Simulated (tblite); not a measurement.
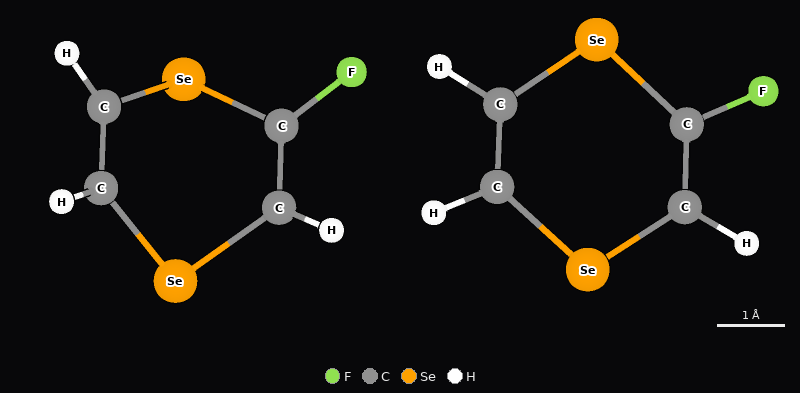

Two geometries of C₄H₃FSe₂ (charge +1, multiplicity 2), drawn at one scale. One is the start of a relaxation, the other its converged end. A ball-and-stick model, seen at a tilt.

Method: GFN2-xTB geometry optimisation, gas phase in tblite 0.8.0. 

Question: Which geometry has the lower energy?

Answer: The right one is the relaxed one. The atom that moves furthest after the best rigid fit is a Se atom (1.08 Å). Largest moves by element: Se 1.08 Å, F 0.70 Å, H 0.68 Å, C 0.13 Å. Some distances before and after: Se–Se 3.299 → 3.736 Å, C–Se 1.940 → 1.856 Å, C–F 1.369 → 1.326 Å, C–Se 1.925 → 1.884 Å. Bond angles that change, for instance: C–Se–C 90.0° → 101.4°, F–C–Se 119.9° → 109.6°, C–C–Se 121.3° → 131.5°. Over 42 geometry steps the energy falls by 1.027 eV.

Cost: the GFN2-xTB geometry optimisation behind this (10 atoms in its input) took 0.19 s on one thread of Arm Neoverse V2, with a peak memory of 0.17 GiB. The host was shared, so the time is rough.
